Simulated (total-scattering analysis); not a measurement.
# The surroundings of an atom in glassy 41HfO₂–59SiO₂ (mol %)

Glassy 41HfO₂–59SiO₂ (mol %) at 300 K, in a periodic box of 66 atoms; ab initio molecular dynamics, DFT, PBE, plane waves, PAW, Langevin thermostat, no spin, fixed volume, run in the unnamed code. The density is 4.65 g/cm³, the mean pressure 1.1 GPa. All curves are averages over 1.7 ps. Such a short run of a small cell gives bond lengths well, but not slow rearrangements or the number of rare bonds. How it was made: atoms packed at random with minimum distances, then run at 3200, 1980 and 1060 K in turn at this level with a cheaper basis. In so few picoseconds a glass can't settle as a real one does; its structure stays closer to the melt's.

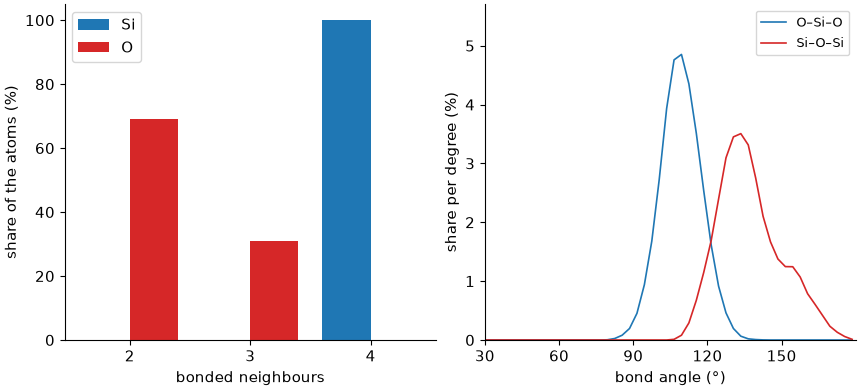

Two atoms count as bonded up to 2.86 Å for Hf–O and 2.10 Å for Si–O, each the first minimum of its pair function. Hf has no bars, having too few atoms. All Si atoms have four neighbours. 69 % of the O atoms have two neighbours (2.31 on average). The O–Si–O angle is most often about 108°, near the 109.5° in a regular tetrahedron. The Si–O–Si angle is most often about 132°.

Values given without a source come from calculations.

The run (unnamed code, dynamics of 1500 steps, PBE, Hf9Si13O44, 66 atoms, k-mesh 1×1×1, cutoff 420 eV) took 6.9 min on 1 × NVIDIA GB200 (shared by up to 3 runs) with 16 threads of Arm Neoverse V2, shared host.
